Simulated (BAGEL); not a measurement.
# SiHF (SMILES F[SiH]): levels of theory compared

We compute a comparison of 4 runs (B3LYP/6-31G*, B3LYP/def2-TZVPPD, PBE0/def2-TZVPPD, RI-MP2/def2-TZVPPD) of SiHF. 

Program for the calculation: BAGEL 1.2.2.

2 further runs of the same task are left out: 2 set aside as unsound or not needed.

### Step 1. Starting point

SiHF has 3 atoms, charge 0, and is taken as a singlet. As SMILES, `F[SiH]`. The coordinates come from a PBE0-D4/def2-TZVP relaxation.

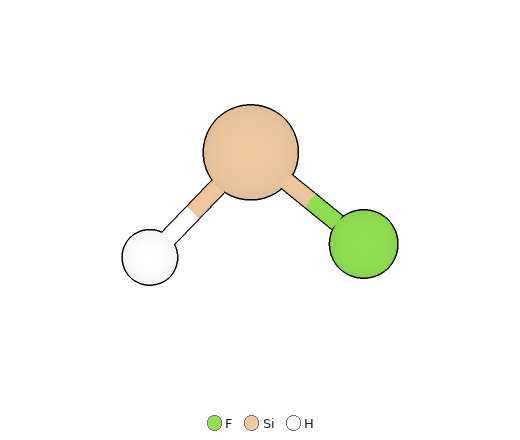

The structure, seen from a chosen angle (fluorine green, silicon light orange, hydrogen white).

### Step 2. A single-point energy at B3LYP/6-31G(d) (density fitting with qzvpp-jkfit, spherical functions) (run 1)

calc.json

```json
{ "bagel": [

{
  "title": "molecule",
  "basis": "6-31gs.json",
  "df_basis": "qzvpp-jkfit",
  "angstrom": "true",
  "geometry": [
    { "atom": "F", "xyz": [   -1.090200,    0.024400,   -0.602300 ] },
    { "atom": "Si", "xyz": [    0.186800,    0.629400,    0.173800 ] },
    { "atom": "H", "xyz": [    0.892400,   -0.718600,    0.415300 ] }
  ]
},
{
  "title": "ks",
  "xc_func": "b3lyp"
},
{
  "title": "print",
  "file": "orbitals.molden",
  "orbitals": "true"
}

]}
```

The basis set 6-31G* is read from a file made from the Basis Set Exchange's data (not shown).

Started as:

```console
BAGEL_NUM_THREADS=1 BAGEL calc.json > calc.out
```

Log:

```text
* using 1 threads per process

  ===============================================================
  ===============================================================

  *** Geometry ***

  { "atom" : "F", "xyz" : [     -2.060179,      0.046109,     -1.138182 ] },
  { "atom" : "Si", "xyz" : [      0.353001,      1.189394,      0.328434 ] },
  { "atom" : "H", "xyz" : [      1.686392,     -1.357957,      0.784803 ] },

  Number of auxiliary basis functions:      223

  Since a DF basis is specified, we compute 2- and 3-index integrals:
    o Being stored without compression. Storage requirement is 0.002 GB

  Number of basis functions:       34
  Number of electrons      :       24

    * METHOD: MOLECULE                             0.03

  *** Kohn-Sham DFT ***

    * Removing 3227 points whose weight is below 1.00e-10
    * Grid points: 41491

  === Nuclear Repulsion ===
    48.1945753490

       - DIIS with orbital gradients will be used.

  === KS iteration (b3lyp / 6-31gs.json) ===
      0       -379.31718433          0.19297811           0.05
      1       -367.50101129          0.21594793           0.04
      2       -376.09735783          0.15675252           0.04
      3       -389.52190404          0.07192922           0.04
      4       -389.90880737          0.01058258           0.04
      5       -389.88975136          0.02021302           0.04
      6       -389.89668953          0.01779095           0.04
      7       -389.92134070          0.00253632           0.04
      8       -389.92215545          0.00021633           0.04
      9       -389.92216439          0.00005130           0.04
     10       -389.92216499          0.00000523           0.04
     11       -389.92216499          0.00000093           0.04
     12       -389.92216499          0.00000019           0.04
     13       -389.92216499          0.00000013           0.04
     14       -389.92216499          0.00000004           0.04
     15       -389.92216499          0.00000001           0.04
    * SCF iteration converged.

    * Permanent dipole moment:
           (   -0.283346,    -0.042498,    -0.161977) a.u.

    * METHOD: KS                                   0.68

    * METHOD: PRINT                                0.00

  ===============================================================
```

Run time: 0.88 s. Hardware: 1 thread of Arm Neoverse V2, shared host; peak memory 0.1 GiB.

### Step 3. The energy at B3LYP/def2-TZVPPD (density fitting with qzvpp-jkfit) (run 2)

calc.json

```json
{ "bagel" : [

{
  "title" : "molecule",
  "basis" : "def2-tzvppd.json",
  "df_basis" : "qzvpp-jkfit",
  "angstrom" : true,
  "geometry" : [
    { "atom" : "F", "xyz" : [      -1.090200,       0.024400,      -0.602300 ] },
    { "atom" : "Si", "xyz" : [       0.186800,       0.629400,       0.173800 ] },
    { "atom" : "H", "xyz" : [       0.892400,      -0.718600,       0.415300 ] }
  ]
},

{
  "title" : "ks",
  "xc_func" : "b3lyp",
  "charge" : 0
},

{
  "title" : "print",
  "file" : "orbitals.molden",
  "orbitals" : true
}

]}
```

The basis set def2-TZVPPD is read from a file made from the Basis Set Exchange's data (not shown).

Started as:

```console
BAGEL_NUM_THREADS=1 BAGEL calc.json > calc.out
```

Log:

```text
* using 1 threads per process

  ===============================================================
  ===============================================================

  *** Geometry ***

  { "atom" : "F", "xyz" : [     -2.060179,      0.046109,     -1.138182 ] },
  { "atom" : "Si", "xyz" : [      0.353001,      1.189394,      0.328434 ] },
  { "atom" : "H", "xyz" : [      1.686392,     -1.357957,      0.784803 ] },

  Number of auxiliary basis functions:      223

  Since a DF basis is specified, we compute 2- and 3-index integrals:
    o Being stored without compression. Storage requirement is 0.020 GB

  Number of basis functions:      105
  Number of electrons      :       24

    * METHOD: MOLECULE                             0.06

  *** Kohn-Sham DFT ***

    * Removing 3227 points whose weight is below 1.00e-10
    * Grid points: 41491

  === Nuclear Repulsion ===
    48.1945753490

       - DIIS with orbital gradients will be used.

  === KS iteration (b3lyp / def2-tzvppd.json) ===
      0       -352.11849515          0.21912611           0.13
      1       -338.96111918          0.36625536           0.13
      2       -372.21620791          0.17636589           0.13
      3       -379.44296890          0.15807340           0.14
      4       -388.52535651          0.05309709           0.14
      5       -388.94967582          0.06643675           0.13
      6       -389.45760058          0.04712866           0.13
      7       -389.93381287          0.01701415           0.13
      8       -390.00927251          0.00233642           0.13
      9       -390.01100117          0.00115674           0.13
     10       -390.01137035          0.00017743           0.14
     11       -390.01138034          0.00001617           0.14
     12       -390.01138043          0.00000243           0.14
     13       -390.01138044          0.00000032           0.14
     14       -390.01138044          0.00000017           0.13
     15       -390.01138044          0.00000003           0.14
     16       -390.01138044          0.00000001           0.14
    * SCF iteration converged.

    * Permanent dipole moment:
           (   -0.328270,    -0.088704,    -0.192056) a.u.

    * METHOD: KS                                   2.47

    * METHOD: PRINT                                0.02

  ===============================================================
```

It took 2.7 s on 1 thread of Arm Neoverse V2, shared host; peak memory 0.22 GiB.

Run 3 isn't shown in full; the table further down has it.

### Step 4. A single-point energy at RI-MP2/def2-TZVPPD (density fitting with qzvpp-jkfit) (run 4)

job.json

```json
{ "bagel" : [

{
  "title" : "molecule",
  "basis" : "def2-tzvppd.json",
  "df_basis" : "qzvpp-jkfit",
  "angstrom" : true,
  "geometry" : [
    { "atom" : "F", "xyz" : [      -1.090200,       0.024400,      -0.602300 ] },
    { "atom" : "Si", "xyz" : [       0.186800,       0.629400,       0.173800 ] },
    { "atom" : "H", "xyz" : [       0.892400,      -0.718600,       0.415300 ] }
  ]
},

{ "title" : "hf" },

{ "title" : "mp2", "ncore" : 6 }

]}
```

The basis set def2-TZVPPD is read from a file made from the Basis Set Exchange's data (not shown).

Started as:

```console
BAGEL_NUM_THREADS=1 BAGEL job.json > job.out
```

Log:

```text
* using 1 threads per process

  ===============================================================
  ===============================================================

  *** Geometry ***

  { "atom" : "F", "xyz" : [     -2.060179,      0.046109,     -1.138182 ] },
  { "atom" : "Si", "xyz" : [      0.353001,      1.189394,      0.328434 ] },
  { "atom" : "H", "xyz" : [      1.686392,     -1.357957,      0.784803 ] },

  Number of auxiliary basis functions:      223

  Since a DF basis is specified, we compute 2- and 3-index integrals:
    o Being stored without compression. Storage requirement is 0.020 GB

  Number of basis functions:      105
  Number of electrons      :       24

    * METHOD: MOLECULE                             0.06

  *** RHF ***

  === Nuclear Repulsion ===
    48.1945753490

      * DIIS with orbital gradients will be used.

  === RHF iteration (def2-tzvppd.json) ===
      0       -388.84788871          0.02132338           0.02
      1       -388.92575825          0.01742234           0.02
      2       -389.00889493          0.00124172           0.02
      3       -389.01017998          0.00022384           0.02
      4       -389.01023879          0.00007349           0.02
      5       -389.01024548          0.00002042           0.02
      6       -389.01024586          0.00000551           0.02
      7       -389.01024588          0.00000161           0.02
      8       -389.01024589          0.00000043           0.02
      9       -389.01024589          0.00000018           0.02
     10       -389.01024589          0.00000004           0.02
     11       -389.01024589          0.00000001           0.02
     12       -389.01024589          0.00000000           0.02
    * SCF iteration converged.

    * Permanent dipole moment:
           (   -0.375675,    -0.041628,    -0.213134) a.u.

    * METHOD: HF                                   0.35

  *** RHF ***

  === Nuclear Repulsion ===
    48.1945753490

      * DIIS with orbital gradients will be used.

  === RHF iteration (def2-tzvppd.json) ===
      0       -389.01024589          0.00000000           0.02
    * SCF iteration converged.

    * Permanent dipole moment:
           (   -0.375675,    -0.041628,    -0.213134) a.u.

  === DF-MP2 calculation ===

    * freezing 6 orbitals
    * 3-index integral transformation done
    * assembly done

      MP2 correlation energy:   -0.3548166989      0.01

      MP2 total energy:       -389.3650625860

    * METHOD: MP2                                  0.06

  ===============================================================
```

Run time: 0.64 s. Hardware: 1 thread of Arm Neoverse V2, shared host.

### Step 5. The series

| run | level | frozen core orbitals | energy (Eh) | dipole moment (D) | HOMO energy (eV) | LUMO energy (eV) | wall time |
| --- | --- | --- | --- | --- | --- | --- | --- |
| 1 | B3LYP/6-31G* (density fitting with qzvpp-jkfit, spherical functions) | – | -389.922165 | 0.84 | -6.61 | -2.65 | 0.88 s |
| 2 | B3LYP/def2-TZVPPD (density fitting with qzvpp-jkfit) | – | -390.011380 | 0.99 | -6.85 | -2.91 | 2.7 s |
| 3 | PBE0/def2-TZVPPD (density fitting with qzvpp-jkfit) | – | -389.764750 | 0.96 | -7.01 | -2.70 | 2.7 s |
| 4 | RI-MP2/def2-TZVPPD (density fitting with qzvpp-jkfit) | 6 | -389.365063 | – | – | – | 0.64 s |

### Step 6. Summary of results

| quantity | value |
| --- | --- |
| run 4: total energy | -389.36506 Eh |
| run 4: correlation energy (6 core orbitals frozen) | -354.8 mEh |

**Reading.** Over runs 1, 2, 3 the dipole moment (its size) runs from 0.84 D (B3LYP/6-31G*) to 0.99 D (B3LYP/def2-TZVPPD). Over runs 1, 2, 3 the HOMO–LUMO gap runs from 3.94 eV (B3LYP/def2-TZVPPD) to 4.31 eV (PBE0/def2-TZVPPD). Totals of different functionals can't be ranked against each other. All runs together took 7 s, the longest 2.7 s.
